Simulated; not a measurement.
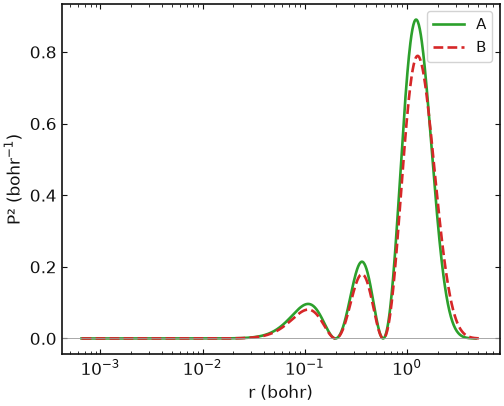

Two charge states of iridium were computed: Ir³⁺ in [Xe] 4f14 5d6 (5d: 4 up, 2 down); Ir⁵⁺ in [Xe] 4f14 5d4 (5d: 3 up, 1 down). Method: scalar-relativistic Kohn-Sham, LDA (Slater exchange, Perdew-Wang correlation), spin-polarised, spherical densities, finite nucleus; computed with the in-house radial solver.

The plot shows P² of the 5d down orbital in both runs (large components where relativistic).

Question: Which curve belongs to which run?

Answer: A is Ir⁵⁺ in [Xe] 4f14 5d4 (5d: 3 up, 1 down) (⟨r⟩ = 1.43 bohr, eigenvalue −64.4 eV); B is Ir³⁺ in [Xe] 4f14 5d6 (5d: 4 up, 2 down) (⟨r⟩ = 1.55 bohr, eigenvalue −36.5 eV). Fewer electrons screen less, so the orbital shrinks.

Timing: of two timed runs behind this, the shorter took 0.27 s of wall time and the longer 0.28 s, on one thread (processor not recorded).
